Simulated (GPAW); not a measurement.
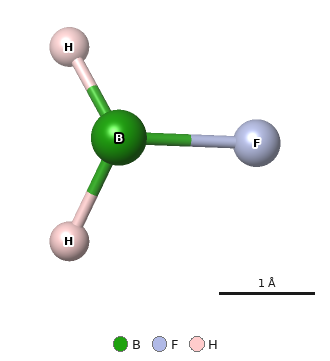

**Figure 1.** The input geometry (ball-and-stick view, seen at a tilt).

## BH2F (charge −1): calculation of the molecule and its ions (part 1 of 2)

The run: calculation of the molecule and its ions of BH2F, charge −1, multiplicity 2, SMILES [BH2-]F. Method and program: optPBE-vdW/dzp, UKS, scalar-relativistic datasets (GPAW 26.7.0).

The geometry comes from this level: GFN2-xTB.

What the program printed:
```
__  _  _
 | _ |_)|_||  |
 |__||  | ||/\| - 26.7.0

units:  Angstrom and eV
cores:  1
OpenMP: False

Versions:
  Python: 3.12.14
  ASE:    3.29.0
  Numpy:  2.5.5
  Scipy:  1.18.1
  Libxc:  7.0.0

        _gpaw.cpython-312-x86_64-linux-gnu.so

Input parameters:
  mode=LCAO(),
  basis={'default': 'dzp'},
  charge=-1,
  h=0.2,
  maxiter=100,
  occupations=Occupations(name='fermi-dirac', width=0.0, fixmagmom=True),
  poissonsolver=PoissonSolver(name='fast'),
  symmetry=Symmetry(point_group=False, time_reversal=False),
  xc=XC(name='optPBE-vdW', backend='libvdwxc')
          .---------------------------------.
         /|                                 |
        / |                                 |
       /  |                                 |
      /   |                                 |
     /    |                                 |
    /     |                                 |
   /      |                                 |
  /       |                                 |
 *        |                                 |
 |        |                                 |
 |        |                                 |
 |        |            B F                  |
 |        |         H                       |
 |        |            H                    |
 |        |                                 |
 |        |                                 |
 |        .---------------------------------.
 |       /                                 /
 |      /                                 /
 |     /                                 /
 |    /                                 /
 |   /                                 /
 |  /                                 /
 | /                                 /
 |/                                 /
 *---------------------------------*

Atoms  # Å, Bohr magnetons
|   | symbol |        x |        y |        z |    initial magnetic moments |
|---|--------|----------|----------|----------|-----------------------------|
| 0 |      B | 6.967875 | 7.289810 | 7.281660 | ( 0.0000,  0.0000,  0.2500) |
| 1 |      F | 8.086125 | 6.516560 | 7.912240 | ( 0.0000,  0.0000,  0.2500) |
| 2 |      H | 5.913875 | 6.651710 | 7.435470 | ( 0.0000,  0.0000,  0.2500) |
| 3 |      H | 7.248975 | 7.483440 | 6.087760 | ( 0.0000,  0.0000,  0.2500) |

Unit cell  # Å
| periodic |         x |         y |         z |   lengths |    angles |
|----------|-----------|-----------|-----------|-----------|-----------|
|       no | 14.000000 |  0.000000 |  0.000000 | 14.000000 | 90.000000 |
|       no |  0.000000 | 14.000000 |  0.000000 | 14.000000 | 90.000000 |
|       no |  0.000000 |  0.000000 | 14.000000 | 14.000000 | 90.000000 |

Number of symmetries: 1
Symmetry operations  # r_c * U_cc + t_c -> r_c
|   | kind |            matrix            |
|---|------|------------------------------|
| 0 |  E   |  1, 0, 0,  0, 1, 0,  0, 0, 1 |

BZ-sampling:
  Number of BZ points: 1
  Number of IBZ points: 1

  Monkhorst-Pack size: [1, 1, 1]
  Monkhorst-Pack shift: [0, 0, 0]

K-points  # in reciprocal-cell coordinates
|   |                                coordinates |     weight |
|---|--------------------------------------------|------------|
| 0 | (  0.00000000,   0.00000000,   0.00000000) | 1.00000000 |

basis functions: 36
Spin-components: 2 (collinear spins)
Bands:           10
Projectors:      16
Spin-degeneracy: 1
Datatype:        <class 'float'>

  Storage: CPU
  Wave functions: 5_760 bytes (5_760 per core)

Parallelization:
  kpt:    1
  domain: 1
  band:   1

Density:
  Valence electrons: 12.0
  Components: 2
  Grid points: [68 68 68]
  Charge: -1.0  # |e|

Potential:
  Grid points: [68 68 68]

species:
  B:
    name:    Boron
    Z:       5.0
    valence: 3
    core:    2
    charge:  0.0  # [|e|]
    file:    B.PBE.gz
    compensation charges:
      type: gauss
      rc: 0.20  # [Å]
      lmax: 2
    cutoffs:
      filter: 1.14  # [Å]
      core: 1.38  # [Å]
    projectors
    | kind |    occ | energy [eV] | rcut [Å] |
    |------|--------|-------------|----------|
    |   2s |  2.000 |      -9.443 |    0.635 |
    |   2p |  1.000 |      -3.606 |    0.635 |
    |    s |        |      17.768 |    0.635 |
    |    p |        |      23.605 |    0.635 |
    |    d |        |       0.000 |    0.635 |

    LCAO basis set for B:
      Name: dzp
      File: B.dzp.basis.gz
      Number of radial functions: 5
      Number of spherical harmonics: 13
        l=0, rc=6.6719 Bohr: 2s-sz confined orbital
        l=1, rc=8.2188 Bohr: 2p-sz confined orbital
        l=0, rc=3.7500 Bohr: 2s-dz split-valence wave
        l=1, rc=4.6094 Bohr: 2p-dz split-valence wave
        l=2, rc=8.2188 Bohr: d-type Gaussian polarization
      Number of RI-basis functions 0

  F:
    name:    Fluorine
    Z:       9.0
    valence: 7
    core:    2
    charge:  0.0  # [|e|]
    file:    F.PBE.gz
    compensation charges:
      type: gauss
      rc: 0.20  # [Å]
      lmax: 2
    cutoffs:
      filter: 1.14  # [Å]
      core: 0.74  # [Å]
    projectors
    | kind |    occ | energy [eV] | rcut [Å] |
    |------|--------|-------------|----------|
    |   2s |  2.000 |     -29.898 |    0.635 |
    |   2p |  5.000 |     -11.110 |    0.635 |
    |    s |        |      -2.687 |    0.635 |
    |    p |        |      16.102 |    0.635 |
    |    d |        |       0.000 |    0.635 |

    LCAO basis set for F:
      Name: dzp
      File: F.dzp.basis.gz
      Number of radial functions: 5
      Number of spherical harmonics: 13
        l=0, rc=3.8594 Bohr: 2s-sz confined orbital
        l=1, rc=4.8750 Bohr: 2p-sz confined orbital
        l=0, rc=2.0156 Bohr: 2s-dz split-valence wave
        l=1, rc=2.6094 Bohr: 2p-dz split-valence wave
        l=2, rc=4.8750 Bohr: d-type Gaussian polarization
      Number of RI-basis functions 0

  H:
    name:    Hydrogen
    Z:       1.0
    valence: 1
    core:    0
    charge:  0.0  # [|e|]
    file:    H.PBE.gz
    compensation charges:
      type: gauss
      rc: 0.15  # [Å]
      lmax: 2
    cutoffs:
      filter: 0.85  # [Å]
      core: 0.53  # [Å]
    projectors
    | kind |    occ | energy [eV] | rcut [Å] |
    |------|--------|-------------|----------|
    |   1s |  1.000 |      -6.494 |    0.476 |
    |    s |        |      20.717 |    0.476 |
    |    p |        |       0.000 |    0.476 |

    LCAO basis set for H:
      Name: dzp
      File: H.dzp.basis.gz
      Number of radial functions: 3
      Number of spherical harmonics: 5
        l=0, rc=6.4219 Bohr: 1s-sz confined orbital
        l=0, rc=3.6094 Bohr: 1s-dz split-valence wave
        l=1, rc=6.4219 Bohr: p-type Gaussian polarization
      Number of RI-basis functions 0

Reference energy: -3408.550677  # eV

eigensolver:
  <gpaw.new.lcao.eigensolver.LCAOEigensolver object at 0x72ae7fa94170>
density mixing:
  MSR1-Mixer
  Pratt-step length: 0.05
  Maximum mixing coefficient: 0.75
  Old densities: 10
  SVD Regularization: 0.005
  Good broyden scale: 1.0
  Trust region scale: 1.0
  Backstep threshold: 4.0
  History deletion threshold: 6.0
  Fourier metric: weight=20.0, sigma=0.015

occupation numbers:
  Fixed magnetic moment: 1.000
  # Zero width

FastPoissonSolver using
    Stencil: 6*3+1=19 point O(h^6) finite-difference Laplacian
    FFT axes: []
    FST axes: [np.int64(0), np.int64(1), np.int64(2)]

xc functional:
  name: vdW-optPBE with libvdwxc
  Mode: serial
  Semilocal: GGA_X_OPTPBE_VDW+LDA_C_PW with 2 nearest neighbor stencil
  Corresponding non-local functional: vdW-DF
  Local blocksize: 136 x 136 x 136
  PAW datasets: PBE
interpolation: tri-quintic # 5. degree polynomial

          .---------------------------------.
         /|                                 |
        / |                                 |
       /  |                                 |
      /   |                                 |
     /    |                                 |
    /     |                                 |
   /      |                                 |
  /       |                                 |
 *        |                                 |
 |        |                                 |
 |        |                                 |
 |        |            B F                  |
 |        |         H                       |
 |        |            H                    |
 |        |                                 |
 |        |                                 |
 |        .---------------------------------.
 |       /                                 /
 |      /                                 /
 |     /                                 /
 |    /                                 /
 |   /                                 /
 |  /                                 /
 | /                                 /
 |/                                 /
 *---------------------------------*

Atoms  # Å, Bohr magnetons
|   | symbol |        x |        y |        z |    initial magnetic moments |
|---|--------|----------|----------|----------|-----------------------------|
| 0 |      B | 6.967875 | 7.289810 | 7.281660 | ( 0.0000,  0.0000,  0.2500) |
| 1 |      F | 8.086125 | 6.516560 | 7.912240 | ( 0.0000,  0.0000,  0.2500) |
| 2 |      H | 5.913875 | 6.651710 | 7.435470 | ( 0.0000,  0.0000,  0.2500) |
| 3 |      H | 7.248975 | 7.483440 | 6.087760 | ( 0.0000,  0.0000,  0.2500) |

Unit cell  # Å
| periodic |         x |         y |         z |   lengths |    angles |
|----------|-----------|-----------|-----------|-----------|-----------|
|       no | 14.000000 |  0.000000 |  0.000000 | 14.000000 | 90.000000 |
|       no |  0.000000 | 14.000000 |  0.000000 | 14.000000 | 90.000000 |
|       no |  0.000000 |  0.000000 | 14.000000 | 14.000000 | 90.000000 |

Number of symmetries: 1
Symmetry operations  # r_c * U_cc + t_c -> r_c
|   | kind |            matrix            |
|---|------|------------------------------|
| 0 |  E   |  1, 0, 0,  0, 1, 0,  0, 0, 1 |

BZ-sampling:
  Number of BZ points: 1
  Number of IBZ points: 1

  Monkhorst-Pack size: [1, 1, 1]
  Monkhorst-Pack shift: [0, 0, 0]

K-points  # in reciprocal-cell coordinates
|   |                                coordinates |     weight |
|---|--------------------------------------------|------------|
| 0 | (  0.00000000,   0.00000000,   0.00000000) | 1.00000000 |

basis functions: 36
Spin-components: 2 (collinear spins)
Bands:           10
Projectors:      16
Spin-degeneracy: 1
Datatype:        <class 'float'>

  Storage: CPU
  Wave functions: 5_760 bytes (5_760 per core)

Parallelization:
  kpt:    1
  domain: 1
  band:   1

Density:
  Valence electrons: 12.0
  Components: 2
  Grid points: [68 68 68]
  Charge: -1.0  # |e|

Potential:
  Grid points: [68 68 68]

species:
  B:
    name:    Boron
    Z:       5.0
    valence: 3
    core:    2
    charge:  0.0  # [|e|]
    file:    B.PBE.gz
    compensation charges:
      type: gauss
      rc: 0.20  # [Å]
      lmax: 2
    cutoffs:
      filter: 1.14  # [Å]
      core: 1.38  # [Å]
    projectors
    | kind |    occ | energy [eV] | rcut [Å] |
    |------|--------|-------------|----------|
    |   2s |  2.000 |      -9.443 |    0.635 |
    |   2p |  1.000 |      -3.606 |    0.635 |
    |    s |        |      17.768 |    0.635 |
    |    p |        |      23.605 |    0.635 |
    |    d |        |       0.000 |    0.635 |

    LCAO basis set for B:
      Name: dzp
      File: B.dzp.basis.gz
      Number of radial functions: 5
      Number of spherical harmonics: 13
        l=0, rc=6.6719 Bohr: 2s-sz confined orbital
        l=1, rc=8.2188 Bohr: 2p-sz confined orbital
        l=0, rc=3.7500 Bohr: 2s-dz split-valence wave
        l=1, rc=4.6094 Bohr: 2p-dz split-valence wave
        l=2, rc=8.2188 Bohr: d-type Gaussian polarization
      Number of RI-basis functions 0

  F:
    name:    Fluorine
    Z:       9.0
    valence: 7
    core:    2
    charge:  0.0  # [|e|]
    file:    F.PBE.gz
    compensation charges:
      type: gauss
      rc: 0.20  # [Å]
      lmax: 2
    cutoffs:
      filter: 1.14  # [Å]
      core: 0.74  # [Å]
    projectors
    | kind |    occ | energy [eV] | rcut [Å] |
    |------|--------|-------------|----------|
    |   2s |  2.000 |     -29.898 |    0.635 |
    |   2p |  5.000 |     -11.110 |    0.635 |
    |    s |        |      -2.687 |    0.635 |
    |    p |        |      16.102 |    0.635 |
    |    d |        |       0.000 |    0.635 |

    LCAO basis set for F:
      Name: dzp
      File: F.dzp.basis.gz
      Number of radial functions: 5
      Number of spherical harmonics: 13
        l=0, rc=3.8594 Bohr: 2s-sz confined orbital
        l=1, rc=4.8750 Bohr: 2p-sz confined orbital
        l=0, rc=2.0156 Bohr: 2s-dz split-valence wave
        l=1, rc=2.6094 Bohr: 2p-dz split-valence wave
        l=2, rc=4.8750 Bohr: d-type Gaussian polarization
      Number of RI-basis functions 0

  H:
    name:    Hydrogen
    Z:       1.0
    valence: 1
    core:    0
    charge:  0.0  # [|e|]
    file:    H.PBE.gz
    compensation charges:
      type: gauss
      rc: 0.15  # [Å]
      lmax: 2
    cutoffs:
      filter: 0.85  # [Å]
      core: 0.53  # [Å]
    projectors
    | kind |    occ | energy [eV] | rcut [Å] |
    |------|--------|-------------|----------|
    |   1s |  1.000 |      -6.494 |    0.476 |
    |    s |        |      20.717 |    0.476 |
    |    p |        |       0.000 |    0.476 |

    LCAO basis set for H:
      Name: dzp
      File: H.dzp.basis.gz
      Number of radial functions: 3
      Number of spherical harmonics: 5
        l=0, rc=6.4219 Bohr: 1s-sz confined orbital
        l=0, rc=3.6094 Bohr: 1s-dz split-valence wave
        l=1, rc=6.4219 Bohr: p-type Gaussian polarization
      Number of RI-basis functions 0

Reference energy: -3408.550677  # eV

eigensolver:
  <gpaw.new.lcao.eigensolver.LCAOEigensolver object at 0x72ae7d95c170>
density mixing:
  MSR1-Mixer
  Pratt-step length: 0.05
  Maximum mixing coefficient: 0.75
  Old densities: 10
  SVD Regularization: 0.005
  Good broyden scale: 1.0
  Trust region scale: 1.0
  Backstep threshold: 4.0
  History deletion threshold: 6.0
  Fourier metric: weight=20.0, sigma=0.015

occupation numbers:
  Fixed magnetic moment: 1.000
  # Zero width

FastPoissonSolver using
    Stencil: 6*3+1=19 point O(h^6) finite-difference Laplacian
    FFT axes: []
    FST axes: [np.int64(0), np.int64(1), np.int64(2)]

xc functional:
  name: vdW-optPBE with libvdwxc
  Mode: serial
  Semilocal: GGA_X_OPTPBE_VDW+LDA_C_PW with 2 nearest neighbor stencil
  Corresponding non-local functional: vdW-DF
  Local blocksize: 136 x 136 x 136
  PAW datasets: PBE
interpolation: tri-quintic # 5. degree polynomial

Initialization done in: 35.437 s

convergence criteria:
- Maximum [total energy] change in last 3 cyles: 0.0005 eV / valence electron
- Maximum integral of absolute [dens]ity change: 0.0001 electrons / valence electron
- Maximum integral of absolute [eigenst]ate change: 4e-08 eV^2 / valence electron
maximum number of iterations: 100

SCF iterations
|iter     |     time |      energy | eigst |  dens |  magmom |
|---------|----------|-------------|-------|-------|---------|
|iter:   1| 00:00:35 |  -23.366618 |      c|       |  +1.0003|
|iter:   2| 00:00:48 |  -23.312894 |      c| -0.70 |  +1.0002|
|iter:   3| 00:01:00 |  -23.349218 |      c| -0.72 |  +1.0001|
|iter:   4| 00:01:12 |  -23.422507 |      c| -1.15 |  +1.0000|
|iter:   5| 00:01:24 |  -23.434820 |      c| -1.68 |  +1.0000|
|iter:   6| 00:01:37 |  -23.436139 |      c| -2.21 |  +1.0000|
|iter:   7| 00:01:50 |  -23.436267c|      c| -2.68 |  +1.0000|
|iter:   8| 00:02:03 |  -23.436269c|      c| -3.32 |  +1.0000|
|iter:   9| 00:02:15 |  -23.436270c|      c| -3.72 |  +1.0000|
|iter:  10| 00:02:29 |  -23.436271c|      c| -4.16c|  +1.0000|

Converged in 10 steps
SCF loop duration: 114.124 s (11.412 s/step)
Energy contributions relative to reference atoms: (reference = -3408.550677)

Energy contributions:
  Kinetic:          22.149153
  Coulomb:         -15.805349
  Zero:              0.497549
  External:          0.000000
  Xc:              -30.277623
  Entropy:           0.000000
  Spinorbit:         0.000000
  ----------------------------
  Free energy:     -23.436271
  Extrapolated:    -23.436271

dipole moment: (-7.177727, -7.113933, -7.381761)  # |e|*Ang

Total magnetic moment: (0.000000, 0.000000, 1.000007)

Local magnetic moments
|        x |        y |        z |
|----------|----------|----------|
| 0.000000 | 0.000000 | 0.149487 |  # B    0
| 0.000000 | 0.000000 | 0.061638 |  # F    1
| 0.000000 | 0.000000 | 0.002544 |  # H    2
| 0.000000 | 0.000000 | 0.002539 |  # H    3
```

Timing: the GPAW run behind this (4 atoms in its input) took 4.2 min (wall time) on one thread of Intel Xeon Platinum 8259CL (Skylake/Cascade Lake). The host was shared with other jobs, which can slow a run.
